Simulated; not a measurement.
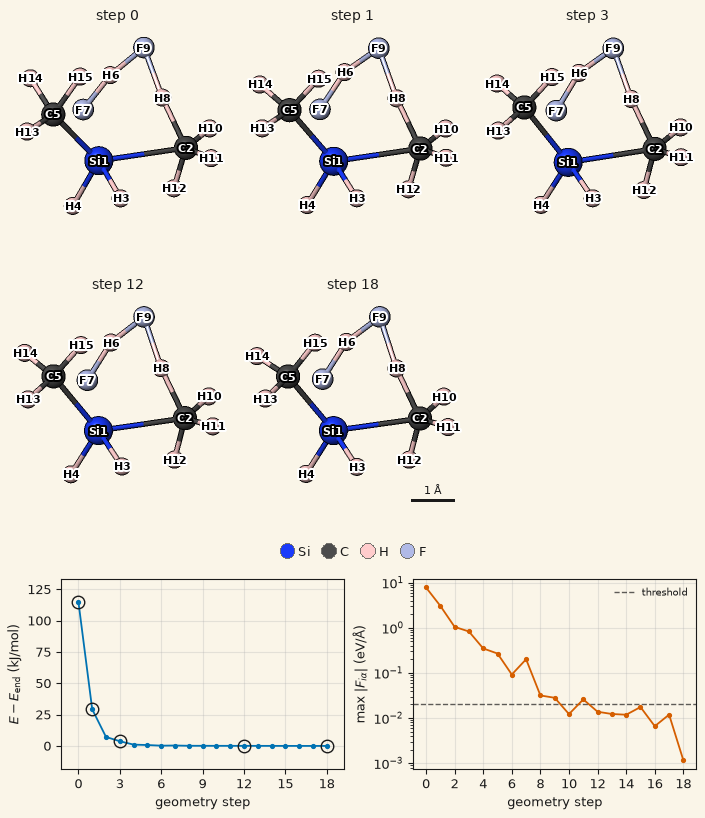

Frames of a saddle-point search of C2H10F2Si, marked on the history of the run. The picture is a ball-and-stick view, seen at a tilt.

These are results of RKS PBE0-D4/def2-SVP, not measurements.

Input
```yaml
crystal:
  periodic: [false, false, false]
  atoms:
    - {symbol: Si, position_ang: [-0.676984, 0.313389, -0.487169]}
    - {symbol: C, position_ang: [0.427193, -1.477170, -0.720827]}
    - {symbol: H, position_ang: [-1.814375, -0.494905, -0.720242]}
    - {symbol: H, position_ang: [-0.730161, 1.058951, -1.778863]}
    - {symbol: C, position_ang: [-1.108394, 1.149811, 1.029521]}
    - {symbol: H, position_ang: [1.605666, 0.561762, 0.370779]}
    - {symbol: F, position_ang: [1.346871, 1.232736, -0.474438]}
    - {symbol: H, position_ang: [0.925922, -0.872186, 0.307788]}
    - {symbol: F, position_ang: [1.715355, -0.298801, 1.138887]}
    - {symbol: H, position_ang: [1.415529, -1.777663, -0.812005]}
    - {symbol: H, position_ang: [-0.270432, -2.297293, -0.479763]}
    - {symbol: H, position_ang: [0.238817, -1.132530, -1.756658]}
    - {symbol: H, position_ang: [-2.038281, 1.525079, 1.141464]}
    - {symbol: H, position_ang: [-0.195568, 1.913672, 1.376405]}
    - {symbol: H, position_ang: [-0.799952, 0.493430, 1.939256]}
basis:
  gaussian: {orbitals: def2-SVP}
hamiltonian: {xc: pbe0, dispersion: d4}
saddle:
  f_tol: 0.02
  max_steps: 40
  mode_guess:
    - [0.0976, 0.2200, 0.0131]
    - [0.1357, -0.1421, 0.0546]
    - [0.1901, 0.0287, 0.0404]
    - [-0.0206, 0.0445, -0.0859]
    - [0.0055, 0.0572, 0.0261]
    - [-0.0808, -0.2209, 0.1596]
    - [-0.2976, -0.1584, -0.0610]
    - [-0.3556, -0.1252, -0.4427]
    - [0.2810, 0.3233, 0.1718]
    - [0.1010, -0.1572, -0.0814]
    - [-0.0016, -0.0562, 0.0113]
    - [-0.0213, 0.1368, 0.1423]
    - [-0.0187, -0.0130, -0.0301]
    - [-0.0129, 0.0617, 0.0943]
    - [-0.0019, 0.0009, -0.0124]
```

Launched with:
```bash
dft run in.yaml --threads 8 --pin off --events-out ev --progress --plain --max-ram 19148MiB
```

**Describe the path.**

The largest move after the best rigid fit is that of H14, 0.29 Å. Largest moves by element: H 0.29 Å, C 0.19 Å, F 0.16 Å, Si 0.04 Å. Among the contacts that change: C5–H14 1.240 → 1.098 Å, Si1–F7 2.223 → 2.098 Å, Si1–H3 1.415 → 1.510 Å, C5–H13 1.009 → 1.101 Å. Bond angles that change, for instance: H14–C5–H15 86.2° → 108.3°, Si1–C5–H13 119.4° → 108.2°, H3–Si1–H4 96.6° → 102.8°. The energy falls by 115.0 kJ/mol in 18 geometry steps. Largest force component: 7.8 eV/Å at the start, 0.0012 eV/Å at the end. From step 0 to 1: H14 moves most (0.20 Å), energy −85.8 kJ/mol. From step 1 to 3: H15 moves most (0.08 Å), energy −25.5 kJ/mol. From step 3 to 12: H6 moves most (0.06 Å), energy −3.70 kJ/mol. From step 12 to 18: H15 moves most (0.11 Å), energy −0.05 kJ/mol.

```json
{"step": "0", "E − E(0), kJ/mol": "0.00", "largest force component, eV/Å": "7.8382"}
{"step": "1", "E − E(0), kJ/mol": "-85.75", "largest force component, eV/Å": "3.0670"}
{"step": "2", "E − E(0), kJ/mol": "-107.83", "largest force component, eV/Å": "1.0505"}
{"step": "3", "E − E(0), kJ/mol": "-111.24", "largest force component, eV/Å": "0.8292"}
{"step": "4", "E − E(0), kJ/mol": "-113.95", "largest force component, eV/Å": "0.3493"}
{"step": "5", "E − E(0), kJ/mol": "-114.27", "largest force component, eV/Å": "0.2694"}
{"step": "6", "E − E(0), kJ/mol": "-114.78", "largest force component, eV/Å": "0.0923"}
{"step": "7", "E − E(0), kJ/mol": "-114.65", "largest force component, eV/Å": "0.2011"}
{"step": "8", "E − E(0), kJ/mol": "-114.88", "largest force component, eV/Å": "0.0317"}
{"step": "9", "E − E(0), kJ/mol": "-114.89", "largest force component, eV/Å": "0.0282"}
{"step": "10", "E − E(0), kJ/mol": "-114.91", "largest force component, eV/Å": "0.0123"}
{"step": "11", "E − E(0), kJ/mol": "-114.92", "largest force component, eV/Å": "0.0259"}
{"step": "12", "E − E(0), kJ/mol": "-114.94", "largest force component, eV/Å": "0.0138"}
{"step": "13", "E − E(0), kJ/mol": "-114.95", "largest force component, eV/Å": "0.0123"}
{"step": "14", "E − E(0), kJ/mol": "-114.95", "largest force component, eV/Å": "0.0119"}
{"step": "15", "E − E(0), kJ/mol": "-114.97", "largest force component, eV/Å": "0.0176"}
{"step": "16", "E − E(0), kJ/mol": "-114.98", "largest force component, eV/Å": "0.0066"}
{"step": "17", "E − E(0), kJ/mol": "-114.99", "largest force component, eV/Å": "0.0119"}
{"step": "18", "E − E(0), kJ/mol": "-114.99", "largest force component, eV/Å": "0.0012"}
```

Run time: the run behind this (15 atoms in its input) took 4.6 min of wall time on 8 threads of Intel Xeon at 2.5 GHz. The host was shared with other jobs. The program was a development build.
